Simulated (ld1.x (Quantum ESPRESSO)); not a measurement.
**Run report: Fe, pseudopotential generation**

Iron (Fe, Z = 26), core [Ne] 3s2, reference valence 3p6 3d7 4s1 4p0, valence charge 14. Level asked for: PAW potential, PBE, scalar-relativistic, made with ld1.x (Quantum ESPRESSO) 7.5.

**Input**
```
 &input
   title='Fe', zed=26., rel=1, dft='PBE', iswitch=3,
   config='[Ar] 3d7 4s1 4p0',
   nld=3, rlderiv=2.90, eminld=-6.0, emaxld=5.0, deld=0.02
 /
 &inputp
   pseudotype=3, lpaw=.true., tm=.true., lloc=-1, rcloc=0.95,
   nlcc=.false.,
   which_augfun='PSQ', rmatch_augfun=0.75,
   file_pseudopw='Fe.UPF', file_wfcaegen='ae.wfc', file_wfcncgen='nc.wfc', file_beta='beta', file_chi='chi', file_wfcusgen='us.wfc'
 /
6
4S  1  0   1.00   0.00  2.20  2.65  0.0
4S  1  0   0.00   2.20  2.20  2.65  0.0
3P  2  1   6.00   0.00  1.20  1.30  0.0
4P  3  1   0.00   0.00  1.20  1.30  0.0
3D  3  2   7.00   0.00  0.85  1.15  0.0
3D  3  2   0.00   1.65  0.85  1.15  0.0
 &test
   configts(1)='3p6 3d7 4s1 4p0'
 /
```

Command:
```bash
ld1.x < Fe.in > Fe.out
```

**Output**
```
     Program LD1 v.7.5
     --------------------------- All-electron run ----------------------------

     Fe
     scalar relativistic calculation

     atomic number is 26.00
     dft =PBE   lsd =0 sic =0 latt =0  beta=0.20 tr2=1.0E-14
     Exchange-correlation= PBE
                           (   1   4   3   4   0   0   0)
     mesh =1191 r(mesh) = 101.18024 a.u. xmin = -7.00 dx = 0.01250
     1 Ry =  13.60569312 eV, c = 137.03599908

     n l     nl                  e(Ry)          e(Ha)          e(eV)
     1 0     1S 1( 2.00)      -514.0841      -257.0421     -6994.4707
     2 0     2S 1( 2.00)       -59.8784       -29.9392      -814.6866
     2 1     2P 1( 6.00)       -50.9691       -25.4846      -693.4702
     3 0     3S 1( 2.00)        -6.5767        -3.2883       -89.4800
     3 1     3P 1( 6.00)        -4.0898        -2.0449       -55.6443
     3 2     3D 1( 7.00)        -0.2803        -0.1402        -3.8141
     4 0     4S 1( 1.00)        -0.3127        -0.1564        -4.2548
     4 1     4P 1( 0.00)        -0.0638        -0.0319        -0.8674

     final scf error:  9.9E-15 reached in  29 iterations

     Etot =   -2544.960455 Ry,   -1272.480228 Ha,  -34625.950962 eV

     Ekin =    2575.357178 Ry,    1287.678589 Ha,   35039.519449 eV
     Encl =   -6093.264317 Ry,   -3046.632159 Ha,  -82903.084416 eV
     Eh   =    1084.429008 Ry,     542.214504 Ha,   14754.408296 eV
     Exc  =    -111.482324 Ry,     -55.741162 Ha,   -1516.794291 eV

     normalization and overlap integrals

     s(1S/1S) =  1.000000  <r> =   0.0585  <r2> =    0.0046  r(max) =   0.0385
     s(2S/2S) =  1.000000  <r> =   0.2669  <r2> =    0.0841  r(max) =   0.2213
     s(2P/2P) =  1.000000  <r> =   0.2355  <r2> =    0.0682  r(max) =   0.1790
     s(3S/3S) =  1.000000  <r> =   0.8143  <r2> =    0.7666  r(max) =   0.6990
     s(3P/3P) =  1.000000  <r> =   0.8648  <r2> =    0.8849  r(max) =   0.7167
     s(3D/3D) =  1.000000  <r> =   1.2744  <r2> =    2.3368  r(max) =   0.7257
     s(4S/4S) =  1.000000  <r> =   3.2052  <r2> =   12.0768  r(max) =   2.5330
     s(4P/4P) =  1.000000  <r> =   5.1768  <r2> =   32.7389  r(max) =   3.7788

     ------------------------ End of All-electron run ------------------------

     --------------------- Generating PAW atomic setup --------------------

      Generating local potential from pseudized AE potential:
      Matching radius rcloc =   0.9500

      Local pseudo, rcloc= 0.944 Estimated cut-off energy=    27.91 Ry

      Computing core charge for PAW:

       r > 0.40 : true rho core
       r < 0.40 : rho core = a sin(br)/r    a=  42.82  b=   6.50

      Integrated core pseudo-charge :   5.40
      Wfc-us  4S rcutus= 2.630  Estimated cut-off energy=     6.49 Ry
      Wfc-us  4S rcutus= 2.630  Estimated cut-off energy=    13.20 Ry
      Wfc-us  3P rcutus= 1.306  Estimated cut-off energy=    48.68 Ry
      Wfc-us  4P rcutus= 1.306  Estimated cut-off energy=    87.42 Ry
      Wfc-us  3D rcutus= 1.152  Estimated cut-off energy=    85.67 Ry
      Wfc-us  3D rcutus= 1.152  Estimated cut-off energy=    98.04 Ry

     Required augmentation: PSQ   radius:    0.750000

     Q pseudized with Bessel functions
     Expected ecutrho=     687.7487 due to l1=  2   l2=  2

 %%%%%%%%%%%%%%%%%%%%%%%%%%%%%%%%%%%%%%%%%%%%%%%%%%%%%%%%%%%%%%%%%%%%%%%%%%%%%%
     Error in routine new_paw_hamiltonian (1):
     negative rho
 %%%%%%%%%%%%%%%%%%%%%%%%%%%%%%%%%%%%%%%%%%%%%%%%%%%%%%%%%%%%%%%%%%%%%%%%%%%%%%

     stopping ...
```

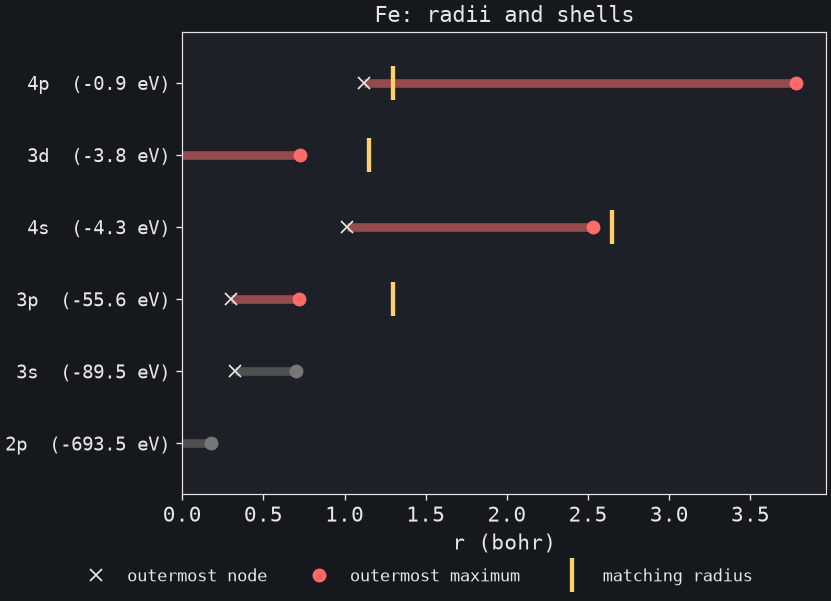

*Outer shells of the all-electron reference atom: each bar runs from the outermost node (or the nucleus) to the outermost maximum of u(r); the tick is the radius chosen for the pseudo-wave. Shells without a tick have no pseudo-wave of their own. Levels, nodes and maxima are from ld1.x, scalar-relativistic.*

- Radii against the shells: 3p: 1.30 bohr, outside the maximum; 4s: 2.65 bohr, outside the maximum; 3d: 1.15 bohr, outside the maximum; 4p: 1.30 bohr, between node and maximum.

**What the run reported**

```
quantity                      value
 outcome        ended with an error
hardware  1 CPU thread, shared host
```

**What went wrong**

The generator stopped with the message “new_paw_hamiltonian: negative rho”. In words: the spherical valence density built from the smooth waves and the augmentation charge turned negative at some radius.

Cost: the run behind this lasted 0.13 s of wall time on one thread (processor not recorded).
